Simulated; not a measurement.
## SiH4ClOF3: molecular dynamics (part 1 of 3)

System: SiH4ClOF3.
Method: RKS PBE0-D4/def2-SVP.

It belongs to a series of runs on one base structure; here: dynamics from the highest image of the converged band. Figures and captions count atoms from 1; the log counts them from 0 in places.

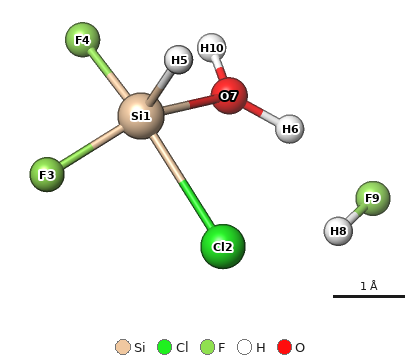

*The starting structure (ball-and-stick view, seen at a tilt; atoms are numbered from 1 in the order of the input).*

Bond lengths as drawn: Cl–Si 2.21 Å, F–H 0.96 Å, F–Si 1.62 to 1.65 Å, H–O 0.97 to 1.00 Å, H–Si 1.47 Å and O–Si 1.90 Å.

Results in brief

- outcome: finished
- mean temperature over the second half: 175 K
- trajectory: 200 steps, 100 fs
- ensemble: nve
- temperature in the input: 300.0 K
- time step: 0.5 fs
- potential energy (last step): −30635.9758 eV
- mean-field energy (last step): −30635.7991 eV
- largest force (length of the vector) (last step): 0.974 eV/Å
- hardware: 2 threads of Arm Neoverse V1, 24 GiB of memory available, shared host
- wall time: 10 min (CPU time 20 min)
- peak memory: 0.26 GiB

Notes

So short a trajectory is not equilibrated.

Input file
```yaml
crystal:
  periodic: [false, false, false]
  atoms:
    - { symbol: Si, position_ang: [-1.186682, 0.207052, -0.178259] }
    - { symbol: Cl, position_ang: [-0.310899, -1.824563, -0.234243] }
    - { symbol: F, position_ang: [-2.265855, -0.27911, -1.289519] }
    - { symbol: F, position_ang: [-1.266473, 1.790549, -0.652051] }
    - { symbol: H, position_ang: [-1.716547, 0.206153, 1.191723] }
    - { symbol: H, position_ang: [1.423255, 0.166514, 0.265577] }
    - { symbol: O, position_ang: [0.627674, 0.728723, 0.048198] }
    - { symbol: H, position_ang: [1.57399, -1.611889, 0.3668] }
    - { symbol: F, position_ang: [2.321782, -1.052567, 0.577506] }
    - { symbol: H, position_ang: [0.799757, 1.668938, -0.09563] }
basis:
  gaussian: { orbitals: def2-SVP }
hamiltonian:
  xc: pbe0
  dispersion: d4
md:
  timestep: 0.5
  n_steps: 200
  ensemble: nve
  temperature: 300.0
  initial_velocities: maxwell_boltzmann
  seed: 11597
```

Command:
```bash
dft run input.yaml --threads 2 --pin off --max-ram 3072MiB --backend cpu --events-out ev --progress --plain --runs-dir out
```

Log
```
Engine: dft, aarch64-unknown-linux-gnu
Functional definition: PBE0
  parameter a = 0.25
  parameter kappa = 0.804
  parameter beta = 0.06672455060314922
  exchange = (1 - a)*pbe_x(kappa = kappa, mu = beta*pi^2/3) + a*exact_x
  correlation = pbe_c(beta = beta)
1122 factors; integrals over basis functions are off by at most 5.2e-4 eV
mean field evaluation 1: about -30630.7703 eV, gradient 5.7e1 eV
mean field evaluation 2: about -30627.0954 eV, gradient 7.6e1 eV
mean field evaluation 4: about -30635.8553 eV, gradient 1.9e0 eV
mean field evaluation 8: about -30635.8796 eV, gradient 9.6e-2 eV
mean field evaluation 16: about -30635.8796 eV, gradient 9.9e-6 eV
mean field -30635.87960152 eV, -1125.8478096107 hartree, gradient 9.7e-6 eV, S^2 0.000000; 0 other end points of the search recorded, 0 dependent functions left out
the calculation of the forces begins
reference -30635.87962307 eV, -1125.8478104027 hartree; 35, 35 occupied and 77, 77 virtual orbitals, 1122 factors
md step     0: t =     0.00 fs  T =   300.0 K  F+E_penalty+E_count = -30636.05554028 eV  E_kin = 0.310224 eV  conserved = -30635.74531628 eV  (27 SCF iters)
these checks for a lower state are left out or cut short: starts, cluster_reference, orbital_swaps, neighbouring_geometries, increment
1122 factors; integrals over basis functions are off by at most 5.3e-4 eV
mean field -30635.87484507 eV, -1125.8476348147 hartree, gradient 1.4e-5 eV, S^2 0.000000; 0 other end points of the search recorded, 0 dependent functions left out
the calculation of the forces begins
reference -30635.87486666 eV, -1125.8476356078 hartree; 35, 35 occupied and 77, 77 virtual orbitals, 1122 factors
md step     1: t =     0.50 fs  T =   295.5 K  F+E_penalty+E_count = -30636.05079403 eV  E_kin = 0.305594 eV  conserved = -30635.74519992 eV  (30 SCF iters)
[... from here on the SCF iterations and repeated set-up lines of each step are left out, up to the last step ...]
md step     2: t =     1.00 fs  T =   283.2 K  F+E_penalty+E_count = -30636.03779601 eV  E_kin = 0.292845 eV  conserved = -30635.74495123 eV  (30 SCF iters)
md step     3: t =     1.50 fs  T =   266.6 K  F+E_penalty+E_count = -30636.02039111 eV  E_kin = 0.275705 eV  conserved = -30635.74468608 eV  (30 SCF iters)
md step     4: t =     2.00 fs  T =   249.7 K  F+E_penalty+E_count = -30636.00275220 eV  E_kin = 0.258255 eV  conserved = -30635.74449764 eV  (30 SCF iters)
md step     5: t =     2.50 fs  T =   235.4 K  F+E_penalty+E_count = -30635.98788408 eV  E_kin = 0.243447 eV  conserved = -30635.74443731 eV  (30 SCF iters)
md step     6: t =     3.00 fs  T =   224.6 K  F+E_penalty+E_count = -30635.97678308 eV  E_kin = 0.232272 eV  conserved = -30635.74451156 eV  (29 SCF iters)
md step     7: t =     3.50 fs  T =   216.3 K  F+E_penalty+E_count = -30635.96832127 eV  E_kin = 0.223637 eV  conserved = -30635.74468420 eV  (29 SCF iters)
md step     8: t =     4.00 fs  T =   207.9 K  F+E_penalty+E_count = -30635.95984281 eV  E_kin = 0.214965 eV  conserved = -30635.74487802 eV  (30 SCF iters)
md step     9: t =     4.50 fs  T =   196.7 K  F+E_penalty+E_count = -30635.94842347 eV  E_kin = 0.203436 eV  conserved = -30635.74498709 eV  (30 SCF iters)
md step    10: t =     5.00 fs  T =   181.4 K  F+E_penalty+E_count = -30635.93253855 eV  E_kin = 0.187621 eV  conserved = -30635.74491715 eV  (30 SCF iters)
md step    11: t =     5.50 fs  T =   163.2 K  F+E_penalty+E_count = -30635.91345302 eV  E_kin = 0.168795 eV  conserved = -30635.74465815 eV  (30 SCF iters)
md step    12: t =     6.00 fs  T =   146.0 K  F+E_penalty+E_count = -30635.89527039 eV  E_kin = 0.150937 eV  conserved = -30635.74433372 eV  (31 SCF iters)
md step    13: t =     6.50 fs  T =   134.3 K  F+E_penalty+E_count = -30635.88298237 eV  E_kin = 0.138831 eV  conserved = -30635.74415128 eV  (30 SCF iters)
md step    14: t =     7.00 fs  T =   130.7 K  F+E_penalty+E_count = -30635.87935211 eV  E_kin = 0.135105 eV  conserved = -30635.74424738 eV  (24 SCF iters)
md step    15: t =     7.50 fs  T =   133.8 K  F+E_penalty+E_count = -30635.88290978 eV  E_kin = 0.138346 eV  conserved = -30635.74456364 eV  (30 SCF iters)
md step    16: t =     8.00 fs  T =   139.2 K  F+E_penalty+E_count = -30635.88881331 eV  E_kin = 0.143917 eV  conserved = -30635.74489587 eV  (31 SCF iters)
md step    17: t =     8.50 fs  T =   142.0 K  F+E_penalty+E_count = -30635.89188951 eV  E_kin = 0.146831 eV  conserved = -30635.74505816 eV  (30 SCF iters)
md step    18: t =     9.00 fs  T =   139.7 K  F+E_penalty+E_count = -30635.88948030 eV  E_kin = 0.144484 eV  conserved = -30635.74499636 eV  (28 SCF iters)
md step    19: t =     9.50 fs  T =   133.1 K  F+E_penalty+E_count = -30635.88237119 eV  E_kin = 0.137593 eV  conserved = -30635.74477826 eV  (31 SCF iters)
md step    20: t =    10.00 fs  T =   125.1 K  F+E_penalty+E_count = -30635.87383675 eV  E_kin = 0.129315 eV  conserved = -30635.74452126 eV  (30 SCF iters)
md step    21: t =    10.50 fs  T =   119.4 K  F+E_penalty+E_count = -30635.86784286 eV  E_kin = 0.123513 eV  conserved = -30635.74433008 eV  (31 SCF iters)
md step    22: t =    11.00 fs  T =   119.1 K  F+E_penalty+E_count = -30635.86737639 eV  E_kin = 0.123107 eV  conserved = -30635.74426897 eV  (31 SCF iters)
md step    23: t =    11.50 fs  T =   124.8 K  F+E_penalty+E_count = -30635.87338942 eV  E_kin = 0.129033 eV  conserved = -30635.74435659 eV  (30 SCF iters)
md step    24: t =    12.00 fs  T =   135.3 K  F+E_penalty+E_count = -30635.88449284 eV  E_kin = 0.139928 eV  conserved = -30635.74456522 eV  (31 SCF iters)
md step    25: t =    12.50 fs  T =   147.6 K  F+E_penalty+E_count = -30635.89741818 eV  E_kin = 0.152597 eV  conserved = -30635.74482114 eV  (30 SCF iters)
md step    26: t =    13.00 fs  T =   157.8 K  F+E_penalty+E_count = -30635.90822066 eV  E_kin = 0.163207 eV  conserved = -30635.74501395 eV  (30 SCF iters)
md step    27: t =    13.50 fs  T =   163.4 K  F+E_penalty+E_count = -30635.91402412 eV  E_kin = 0.168991 eV  conserved = -30635.74503289 eV  (31 SCF iters)
md step    28: t =    14.00 fs  T =   164.3 K  F+E_penalty+E_count = -30635.91469248 eV  E_kin = 0.169856 eV  conserved = -30635.74483652 eV  (30 SCF iters)
md step    29: t =    14.50 fs  T =   163.3 K  F+E_penalty+E_count = -30635.91336310 eV  E_kin = 0.168845 eV  conserved = -30635.74451776 eV  (30 SCF iters)
md step    30: t =    15.00 fs  T =   165.0 K  F+E_penalty+E_count = -30635.91494859 eV  E_kin = 0.170668 eV  conserved = -30635.74428034 eV  (31 SCF iters)
md step    31: t =    15.50 fs  T =   172.9 K  F+E_penalty+E_count = -30635.92304980 eV  E_kin = 0.178752 eV  conserved = -30635.74429742 eV  (31 SCF iters)
md step    32: t =    16.00 fs  T =   186.5 K  F+E_penalty+E_count = -30635.93739562 eV  E_kin = 0.192833 eV  conserved = -30635.74456221 eV  (30 SCF iters)
md step    33: t =    16.50 fs  T =   202.2 K  F+E_penalty+E_count = -30635.95393537 eV  E_kin = 0.209040 eV  conserved = -30635.74489544 eV  (31 SCF iters)
md step    34: t =    17.00 fs  T =   215.1 K  F+E_penalty+E_count = -30635.96748048 eV  E_kin = 0.222380 eV  conserved = -30635.74510070 eV  (31 SCF iters)
md step    35: t =    17.50 fs  T =   222.0 K  F+E_penalty+E_count = -30635.97468689 eV  E_kin = 0.229588 eV  conserved = -30635.74509854 eV  (30 SCF iters)
md step    36: t =    18.00 fs  T =   222.8 K  F+E_penalty+E_count = -30635.97537241 eV  E_kin = 0.230437 eV  conserved = -30635.74493555 eV  (30 SCF iters)
md step    37: t =    18.50 fs  T =   219.7 K  F+E_penalty+E_count = -30635.97189331 eV  E_kin = 0.227174 eV  conserved = -30635.74471955 eV  (29 SCF iters)
md step    38: t =    19.00 fs  T =   215.6 K  F+E_penalty+E_count = -30635.96751832 eV  E_kin = 0.222967 eV  conserved = -30635.74455130 eV  (30 SCF iters)
md step    39: t =    19.50 fs  T =   213.1 K  F+E_penalty+E_count = -30635.96483384 eV  E_kin = 0.220341 eV  conserved = -30635.74449280 eV  (30 SCF iters)
md step    40: t =    20.00 fs  T =   212.9 K  F+E_penalty+E_count = -30635.96472349 eV  E_kin = 0.220161 eV  conserved = -30635.74456249 eV  (31 SCF iters)
md step    41: t =    20.50 fs  T =   214.0 K  F+E_penalty+E_count = -30635.96605528 eV  E_kin = 0.221317 eV  conserved = -30635.74473855 eV  (31 SCF iters)
md step    42: t =    21.00 fs  T =   213.8 K  F+E_penalty+E_count = -30635.96605205 eV  E_kin = 0.221094 eV  conserved = -30635.74495826 eV  (30 SCF iters)
md step    43: t =    21.50 fs  T =   209.1 K  F+E_penalty+E_count = -30635.96131149 eV  E_kin = 0.216186 eV  conserved = -30635.74512581 eV  (30 SCF iters)
md step    44: t =    22.00 fs  T =   197.5 K  F+E_penalty+E_count = -30635.94933256 eV  E_kin = 0.204194 eV  conserved = -30635.74513872 eV  (30 SCF iters)
md step    45: t =    22.50 fs  T =   179.0 K  F+E_penalty+E_count = -30635.93008872 eV  E_kin = 0.185145 eV  conserved = -30635.74494330 eV  (31 SCF iters)
md step    46: t =    23.00 fs  T =   156.8 K  F+E_penalty+E_count = -30635.90675660 eV  E_kin = 0.162155 eV  conserved = -30635.74460158 eV  (31 SCF iters)
md step    47: t =    23.50 fs  T =   135.8 K  F+E_penalty+E_count = -30635.88467222 eV  E_kin = 0.140380 eV  conserved = -30635.74429237 eV  (30 SCF iters)
md step    48: t =    24.00 fs  T =   120.3 K  F+E_penalty+E_count = -30635.86859513 eV  E_kin = 0.124395 eV  conserved = -30635.74419994 eV  (30 SCF iters)
md step    49: t =    24.50 fs  T =   111.8 K  F+E_penalty+E_count = -30635.85996655 eV  E_kin = 0.115603 eV  conserved = -30635.74436369 eV  (25 SCF iters)
md step    50: t =    25.00 fs  T =   108.0 K  F+E_penalty+E_count = -30635.85632277 eV  E_kin = 0.111678 eV  conserved = -30635.74464513 eV  (30 SCF iters)
md step    51: t =    25.50 fs  T =   104.9 K  F+E_penalty+E_count = -30635.85333321 eV  E_kin = 0.108483 eV  conserved = -30635.74485040 eV  (31 SCF iters)
md step    52: t =    26.00 fs  T =    99.5 K  F+E_penalty+E_count = -30635.84772299 eV  E_kin = 0.102851 eV  conserved = -30635.74487197 eV  (31 SCF iters)
md step    53: t =    26.50 fs  T =    91.1 K  F+E_penalty+E_count = -30635.83898196 eV  E_kin = 0.094253 eV  conserved = -30635.74472908 eV  (31 SCF iters)
md step    54: t =    27.00 fs  T =    81.9 K  F+E_penalty+E_count = -30635.82917188 eV  E_kin = 0.084655 eV  conserved = -30635.74451646 eV  (30 SCF iters)
md step    55: t =    27.50 fs  T =    74.6 K  F+E_penalty+E_count = -30635.82152670 eV  E_kin = 0.077181 eV  conserved = -30635.74434556 eV  (24 SCF iters)
md step    56: t =    28.00 fs  T =    72.1 K  F+E_penalty+E_count = -30635.81881175 eV  E_kin = 0.074543 eV  conserved = -30635.74426852 eV  (24 SCF iters)
md step    57: t =    28.50 fs  T =    75.3 K  F+E_penalty+E_count = -30635.82223330 eV  E_kin = 0.077911 eV  conserved = -30635.74432273 eV  (27 SCF iters)
md step    58: t =    29.00 fs  T =    83.6 K  F+E_penalty+E_count = -30635.83093398 eV  E_kin = 0.086440 eV  conserved = -30635.74449402 eV  (24 SCF iters)
md step    59: t =    29.50 fs  T =    94.3 K  F+E_penalty+E_count = -30635.84222260 eV  E_kin = 0.097492 eV  conserved = -30635.74473049 eV  (31 SCF iters)
md step    60: t =    30.00 fs  T =   103.9 K  F+E_penalty+E_count = -30635.85243437 eV  E_kin = 0.107490 eV  conserved = -30635.74494465 eV  (31 SCF iters)
md step    61: t =    30.50 fs  T =   109.6 K  F+E_penalty+E_count = -30635.85832797 eV  E_kin = 0.113304 eV  conserved = -30635.74502357 eV  (31 SCF iters)
md step    62: t =    31.00 fs  T =   110.1 K  F+E_penalty+E_count = -30635.85872418 eV  E_kin = 0.113810 eV  conserved = -30635.74491433 eV  (29 SCF iters)
md step    63: t =    31.50 fs  T =   107.2 K  F+E_penalty+E_count = -30635.85547017 eV  E_kin = 0.110834 eV  conserved = -30635.74463614 eV  (31 SCF iters)
md step    64: t =    32.00 fs  T =   105.0 K  F+E_penalty+E_count = -30635.85293761 eV  E_kin = 0.108596 eV  conserved = -30635.74434208 eV  (31 SCF iters)
md step    65: t =    32.50 fs  T =   107.7 K  F+E_penalty+E_count = -30635.85564477 eV  E_kin = 0.111419 eV  conserved = -30635.74422625 eV  (23 SCF iters)
md step    66: t =    33.00 fs  T =   117.0 K  F+E_penalty+E_count = -30635.86535761 eV  E_kin = 0.120987 eV  conserved = -30635.74437025 eV  (23 SCF iters)
md step    67: t =    33.50 fs  T =   130.8 K  F+E_penalty+E_count = -30635.87988874 eV  E_kin = 0.135219 eV  conserved = -30635.74467016 eV  (31 SCF iters)
md step    68: t =    34.00 fs  T =   144.8 K  F+E_penalty+E_count = -30635.89462845 eV  E_kin = 0.149700 eV  conserved = -30635.74492824 eV  (31 SCF iters)
md step    69: t =    34.50 fs  T =   155.2 K  F+E_penalty+E_count = -30635.90550609 eV  E_kin = 0.160500 eV  conserved = -30635.74500581 eV  (31 SCF iters)
md step    70: t =    35.00 fs  T =   160.8 K  F+E_penalty+E_count = -30635.91115198 eV  E_kin = 0.166259 eV  conserved = -30635.74489323 eV  (31 SCF iters)
md step    71: t =    35.50 fs  T =   162.9 K  F+E_penalty+E_count = -30635.91314947 eV  E_kin = 0.168474 eV  conserved = -30635.74467515 eV  (31 SCF iters)
md step    72: t =    36.00 fs  T =   164.7 K  F+E_penalty+E_count = -30635.91480096 eV  E_kin = 0.170341 eV  conserved = -30635.74445948 eV  (31 SCF iters)
md step    73: t =    36.50 fs  T =   169.3 K  F+E_penalty+E_count = -30635.91943702 eV  E_kin = 0.175104 eV  conserved = -30635.74433256 eV  (31 SCF iters)
md step    74: t =    37.00 fs  T =   178.6 K  F+E_penalty+E_count = -30635.92903197 eV  E_kin = 0.184693 eV  conserved = -30635.74433916 eV  (31 SCF iters)
md step    75: t =    37.50 fs  T =   192.4 K  F+E_penalty+E_count = -30635.94346873 eV  E_kin = 0.198989 eV  conserved = -30635.74448020 eV  (30 SCF iters)
md step    76: t =    38.00 fs  T =   208.7 K  F+E_penalty+E_count = -30635.96052863 eV  E_kin = 0.215817 eV  conserved = -30635.74471171 eV  (28 SCF iters)
md step    77: t =    38.50 fs  T =   224.0 K  F+E_penalty+E_count = -30635.97660979 eV  E_kin = 0.231660 eV  conserved = -30635.74494953 eV  (29 SCF iters)
md step    78: t =    39.00 fs  T =   235.0 K  F+E_penalty+E_count = -30635.98808951 eV  E_kin = 0.243004 eV  conserved = -30635.74508542 eV  (30 SCF iters)
md step    79: t =    39.50 fs  T =   239.8 K  F+E_penalty+E_count = -30635.99300657 eV  E_kin = 0.247972 eV  conserved = -30635.74503485 eV  (29 SCF iters)
md step    80: t =    40.00 fs  T =   239.3 K  F+E_penalty+E_count = -30635.99229482 eV  E_kin = 0.247487 eV  conserved = -30635.74480744 eV  (30 SCF iters)
md step    81: t =    40.50 fs  T =   236.9 K  F+E_penalty+E_count = -30635.98953952 eV  E_kin = 0.244998 eV  conserved = -30635.74454124 eV  (30 SCF iters)
md step    82: t =    41.00 fs  T =   236.3 K  F+E_penalty+E_count = -30635.98883211 eV  E_kin = 0.244401 eV  conserved = -30635.74443156 eV  (29 SCF iters)
md step    83: t =    41.50 fs  T =   239.1 K  F+E_penalty+E_count = -30635.99185569 eV  E_kin = 0.247280 eV  conserved = -30635.74457542 eV  (29 SCF iters)
md step    84: t =    42.00 fs  T =   243.3 K  F+E_penalty+E_count = -30635.99646564 eV  E_kin = 0.251585 eV  conserved = -30635.74488061 eV  (29 SCF iters)
md step    85: t =    42.50 fs  T =   244.6 K  F+E_penalty+E_count = -30635.99804761 eV  E_kin = 0.252903 eV  conserved = -30635.74514506 eV  (29 SCF iters)
md step    86: t =    43.00 fs  T =   239.2 K  F+E_penalty+E_count = -30635.99252646 eV  E_kin = 0.247310 eV  conserved = -30635.74521639 eV  (30 SCF iters)
md step    87: t =    43.50 fs  T =   225.9 K  F+E_penalty+E_count = -30635.97871246 eV  E_kin = 0.233637 eV  conserved = -30635.74507544 eV  (30 SCF iters)
md step    88: t =    44.00 fs  T =   206.8 K  F+E_penalty+E_count = -30635.95868406 eV  E_kin = 0.213876 eV  conserved = -30635.74480814 eV  (31 SCF iters)
md step    89: t =    44.50 fs  T =   185.7 K  F+E_penalty+E_count = -30635.93654440 eV  E_kin = 0.192013 eV  conserved = -30635.74453104 eV  (30 SCF iters)
md step    90: t =    45.00 fs  T =   166.6 K  F+E_penalty+E_count = -30635.91662072 eV  E_kin = 0.172283 eV  conserved = -30635.74433810 eV  (30 SCF iters)
md step    91: t =    45.50 fs  T =   152.5 K  F+E_penalty+E_count = -30635.90195214 eV  E_kin = 0.157671 eV  conserved = -30635.74428158 eV  (31 SCF iters)
md step    92: t =    46.00 fs  T =   144.2 K  F+E_penalty+E_count = -30635.89343498 eV  E_kin = 0.149067 eV  conserved = -30635.74436839 eV  (30 SCF iters)
md step    93: t =    46.50 fs  T =   140.4 K  F+E_penalty+E_count = -30635.88971077 eV  E_kin = 0.145150 eV  conserved = -30635.74456071 eV  (30 SCF iters)
md step    94: t =    47.00 fs  T =   138.3 K  F+E_penalty+E_count = -30635.88779372 eV  E_kin = 0.143016 eV  conserved = -30635.74477805 eV  (31 SCF iters)
md step    95: t =    47.50 fs  T =   134.9 K  F+E_penalty+E_count = -30635.88437931 eV  E_kin = 0.139468 eV  conserved = -30635.74491097 eV  (28 SCF iters)
md step    96: t =    48.00 fs  T =   128.3 K  F+E_penalty+E_count = -30635.87756008 eV  E_kin = 0.132696 eV  conserved = -30635.74486397 eV  (30 SCF iters)
md step    97: t =    48.50 fs  T =   119.5 K  F+E_penalty+E_count = -30635.86824018 eV  E_kin = 0.123614 eV  conserved = -30635.74462643 eV  (30 SCF iters)
md step    98: t =    49.00 fs  T =   112.1 K  F+E_penalty+E_count = -30635.86019011 eV  E_kin = 0.115869 eV  conserved = -30635.74432144 eV  (23 SCF iters)
md step    99: t =    49.50 fs  T =   110.2 K  F+E_penalty+E_count = -30635.85810094 eV  E_kin = 0.113946 eV  conserved = -30635.74415515 eV  (23 SCF iters)
md step   100: t =    50.00 fs  T =   116.3 K  F+E_penalty+E_count = -30635.86448711 eV  E_kin = 0.120225 eV  conserved = -30635.74426170 eV  (24 SCF iters)
md step   101: t =    50.50 fs  T =   128.7 K  F+E_penalty+E_count = -30635.87771059 eV  E_kin = 0.133128 eV  conserved = -30635.74458289 eV  (30 SCF iters)
md step   102: t =    51.00 fs  T =   143.1 K  F+E_penalty+E_count = -30635.89284511 eV  E_kin = 0.147929 eV  conserved = -30635.74491648 eV  (30 SCF iters)
md step   103: t =    51.50 fs  T =   154.4 K  F+E_penalty+E_count = -30635.90469172 eV  E_kin = 0.159613 eV  conserved = -30635.74507887 eV  (30 SCF iters)
md step   104: t =    52.00 fs  T =   160.1 K  F+E_penalty+E_count = -30635.91058964 eV  E_kin = 0.165572 eV  conserved = -30635.74501748 eV  (31 SCF iters)
```
